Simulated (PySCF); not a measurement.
**C₃H₅O: geometry relaxation**

The run: geometry relaxation of C₃H₅O, multiplicity 2, SMILES [O]C1CC1. Method and program: PBE0-D3(BJ)/def2-SVP geometry optimisation, gas phase (PySCF 2.14.0).

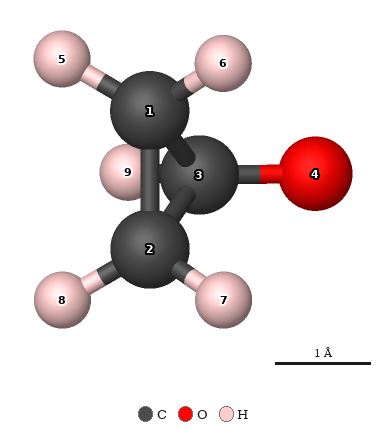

Figure 1. The starting structure (ball-and-stick view, seen at an oblique angle; atoms are numbered from 1 in the order of the input).

Input file:
```
{"job": {"xc": "PBE0", "basis": "def2-SVP", "d3": "d3bj", "grid": 1, "kind": "geom"}, "charge": 0, "multiplicity": 2}
C     -0.226437    -0.469682    -0.102673
C      1.102569    -1.019817     0.129289
C      1.015377     0.486600    -0.374536
O      1.272046     1.434393     0.404348
H     -0.775332    -0.736101    -0.992295
H     -0.821192    -0.176353     0.748023
H      1.452668    -1.117763     1.144811
H      1.541858    -1.695103    -0.588269
H      1.242348     0.580827    -1.445220
```

The first line tells a small driver script what to run in PySCF; the rest is the geometry in Å.

Run as:
```bash
OMP_NUM_THREADS=1 python <driver script> task.json out
```

Log:
```
step   0  E = -192.09942719  max force = 0.019951
step   1  E = -192.10105710  max force = 0.003628
step   2  E = -192.10109900  max force = 0.000870
step   3  E = -192.10111252  max force = 0.002297
step   4  E = -192.10107576  max force = 0.003436
step   5  E = -192.10110134  max force = 0.002275
step   6  E = -192.10111813  max force = 0.000728
step   7  E = -192.10112801  max force = 0.000454
step   8  E = -192.10112693  max force = 0.000153
optimisation converged
```

Trajectory as extended XYZ (Å, eV, eV/Å), 9 frames, from step=0 to step=8:
```
9
Properties=species:S:1:pos:R:3:forces:R:3 step=0 energy=-5227.29167
C    -0.2264   -0.4697   -0.1027    0.6949   0.0445   0.1251
C     1.1026   -1.0198    0.1293   -0.4702   0.5199  -0.0781
C     1.0154    0.4866   -0.3745   -0.3082  -1.0259  -0.6425
O     1.2720    1.4344    0.4043    0.1184   0.6796   0.9327
H    -0.7753   -0.7361   -0.9923   -0.2296  -0.1139  -0.4632
H    -0.8212   -0.1764    0.7480   -0.2289   0.1944   0.4026
H     1.4527   -1.1178    1.1448    0.1686   0.0305   0.4727
H     1.5419   -1.6951   -0.5883    0.2085  -0.2927  -0.3831
H     1.2424    0.5808   -1.4452    0.0466  -0.0363  -0.3662
9
Properties=species:S:1:pos:R:3:forces:R:3 step=1 energy=-5227.33602
C    -0.2260   -0.4486   -0.1050   -0.1537   0.0799  -0.0478
C     1.0876   -1.0208    0.1383    0.1866  -0.0445   0.0020
C     1.0254    0.4553   -0.3949   -0.0415  -0.0606   0.0073
O     1.2850    1.4020    0.4246    0.0122   0.0244   0.0404
H    -0.7891   -0.7286   -1.0011    0.0282  -0.0069   0.0526
H    -0.8174   -0.1073    0.7489    0.0302  -0.0034  -0.0500
H     1.4495   -1.0918    1.1675   -0.0148   0.0068  -0.0540
H     1.5184   -1.7303   -0.5755   -0.0446   0.0142   0.0446
H     1.2691    0.5597   -1.4697   -0.0026  -0.0099   0.0050
9
Properties=species:S:1:pos:R:3:forces:R:3 step=2 energy=-5227.33716
C    -0.2325   -0.4068   -0.1224   -0.0214  -0.0153   0.0163
C     1.0535   -1.0382    0.1454    0.0447   0.0108   0.0021
C     1.0628    0.4350   -0.3881   -0.0289   0.0134  -0.0300
O     1.3465    1.3705    0.4398    0.0150  -0.0114   0.0004
H    -0.7914   -0.6742   -1.0233    0.0085   0.0109   0.0049
H    -0.8217   -0.0374    0.7195    0.0046   0.0051  -0.0137
H     1.3967   -1.1198    1.1788   -0.0121  -0.0106  -0.0073
H     1.4577   -1.7707   -0.5585   -0.0139  -0.0037   0.0118
H     1.3304    0.5315   -1.4581    0.0035   0.0008   0.0155
9
Properties=species:S:1:pos:R:3:forces:R:3 step=3 energy=-5227.33753
C    -0.2380   -0.3082   -0.1580    0.0648  -0.1181   0.0556
C     0.9631   -1.0755    0.1623   -0.0515   0.0683  -0.0200
C     1.1499    0.3817   -0.3737   -0.0209   0.0842  -0.0001
O     1.4976    1.2861    0.4675    0.0149  -0.0449  -0.0420
H    -0.7879   -0.5291   -1.0757   -0.0047   0.0255  -0.0355
H    -0.8161    0.1272    0.6581   -0.0106   0.0259   0.0184
H     1.2575   -1.1854    1.2067   -0.0093  -0.0168   0.0353
H     1.3065   -1.8537   -0.5229    0.0054  -0.0266  -0.0139
H     1.4689    0.4470   -1.4312    0.0120   0.0026   0.0023
9
Properties=species:S:1:pos:R:3:forces:R:3 step=4 energy=-5227.33653
C    -0.2234   -0.1608   -0.2070    0.1045  -0.1767   0.0697
C     0.8166   -1.1137    0.1817   -0.1297   0.1163  -0.0321
C     1.2686    0.2843   -0.3489    0.0234   0.0929   0.0213
O     1.7155    1.1266    0.5112   -0.0099  -0.0271  -0.0571
H    -0.7520   -0.3032   -1.1514   -0.0088   0.0273  -0.0608
H    -0.7633    0.3773    0.5723   -0.0167   0.0298   0.0411
H     1.0319   -1.2574    1.2405   -0.0023  -0.0166   0.0590
H     1.0544   -1.9490   -0.4792    0.0258  -0.0424  -0.0349
H     1.6527    0.2859   -1.3861    0.0138  -0.0035  -0.0062
9
Properties=species:S:1:pos:R:3:forces:R:3 step=5 energy=-5227.33722
C    -0.2230   -0.1632   -0.2067    0.0363  -0.1170   0.0452
C     0.8162   -1.1134    0.1825   -0.0675   0.0562  -0.0151
C     1.2683    0.2862   -0.3489    0.0202   0.0672   0.0031
O     1.7144    1.1297    0.5088   -0.0066  -0.0157  -0.0288
H    -0.7505   -0.3048   -1.1527   -0.0003   0.0289  -0.0320
H    -0.7642    0.3751    0.5728   -0.0045   0.0168   0.0163
H     1.0307   -1.2578    1.2423   -0.0038  -0.0087   0.0270
H     1.0562   -1.9489   -0.4790    0.0205  -0.0162  -0.0127
H     1.6529    0.2870   -1.3862    0.0057  -0.0116  -0.0029
9
Properties=species:S:1:pos:R:3:forces:R:3 step=6 energy=-5227.33768
C    -0.2230   -0.1635   -0.2051   -0.0175  -0.0374   0.0042
C     0.8129   -1.1138    0.1825    0.0010  -0.0071   0.0037
C     1.2700    0.2866   -0.3488    0.0035   0.0234  -0.0010
O     1.7194    1.1284    0.5064   -0.0037   0.0048   0.0006
H    -0.7493   -0.2987   -1.1537    0.0049   0.0216  -0.0028
H    -0.7631    0.3762    0.5752    0.0064   0.0048  -0.0035
H     1.0260   -1.2605    1.2432   -0.0023  -0.0001  -0.0042
H     1.0544   -1.9492   -0.4800    0.0105   0.0042   0.0058
H     1.6537    0.2844   -1.3867   -0.0027  -0.0141  -0.0028
9
Properties=species:S:1:pos:R:3:forces:R:3 step=7 energy=-5227.33795
C    -0.2273   -0.1801   -0.1973    0.0233  -0.0007  -0.0107
C     0.8289   -1.1117    0.1802   -0.0117   0.0082  -0.0002
C     1.2574    0.2978   -0.3529   -0.0049  -0.0080   0.0170
O     1.7010    1.1459    0.4984   -0.0062   0.0063  -0.0051
H    -0.7568   -0.3145   -1.1438   -0.0055  -0.0043  -0.0057
H    -0.7684    0.3507    0.5880   -0.0024   0.0023   0.0073
H     1.0505   -1.2560    1.2392    0.0039   0.0009   0.0066
H     1.0839   -1.9408   -0.4844    0.0032  -0.0074  -0.0060
H     1.6318    0.2987   -1.3943    0.0001   0.0027  -0.0032
9
Properties=species:S:1:pos:R:3:forces:R:3 step=8 energy=-5227.33792
C    -0.2259   -0.1752   -0.1998   -0.0045  -0.0007  -0.0013
C     0.8233   -1.1130    0.1807    0.0079  -0.0011   0.0032
C     1.2611    0.2944   -0.3510    0.0020  -0.0006  -0.0056
O     1.7065    1.1411    0.5008   -0.0053   0.0037   0.0023
H    -0.7548   -0.3072   -1.1474    0.0011  -0.0005   0.0004
H    -0.7661    0.3580    0.5849    0.0012  -0.0014  -0.0025
H     1.0422   -1.2583    1.2403   -0.0014   0.0000  -0.0004
H     1.0764   -1.9433   -0.4838   -0.0004   0.0008   0.0015
H     1.6382    0.2936   -1.3915   -0.0004  -0.0002   0.0024
```

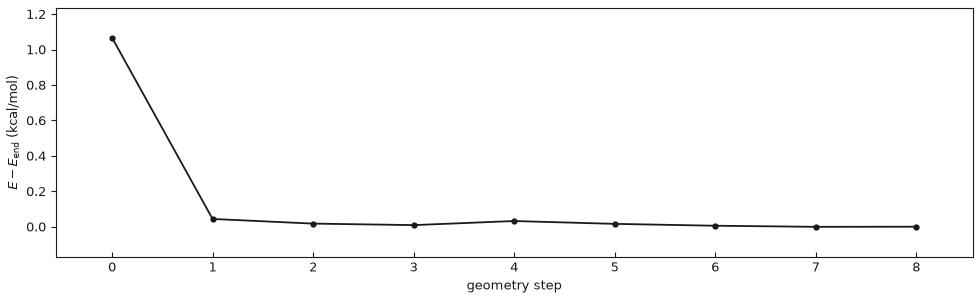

Figure 2. Progress of the relaxation, step by step (steps are counted from 0).

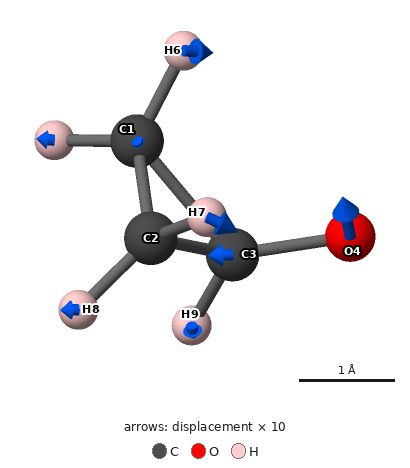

Figure 3. The starting structure with the displacements as blue arrows, magnified 10 times (ball-and-stick view, seen at a tilt). The two geometries are laid on each other by the best rigid fit. The energy falls by 1.07 kcal/mol in 8 geometry steps. Largest force component: 1 eV/Å at the start, 0.0079 eV/Å at the end. O4 moves most after the best rigid fit: 0.060 Å. Largest moves by element: O 0.060 Å, H 0.038 Å, C 0.028 Å. Distances before and after: C3–O4 1.253 → 1.281 Å, C1–C3 1.591 → 1.567 Å, C1–H5 1.079 → 1.093 Å, C3–H9 1.099 → 1.107 Å. Among the angles that change: C1–C3–O4 120.5° → 117.6°, C1–C3–H9 112.3° → 114.4°. (Atoms are counted from 1 in the order of the input.)

Results in brief:

- outcome: converged
- total energy: −192.101127 hartree
- ⟨S²⟩: 0.757
- dipole moment: 2.75 D
- point group: Cs
- hardware: 1 CPU thread, shared host
- wall time: 28 s
- peak memory: 0.54 GiB

Hardware: one thread of Arm Neoverse V1. The machine was shared with other jobs.
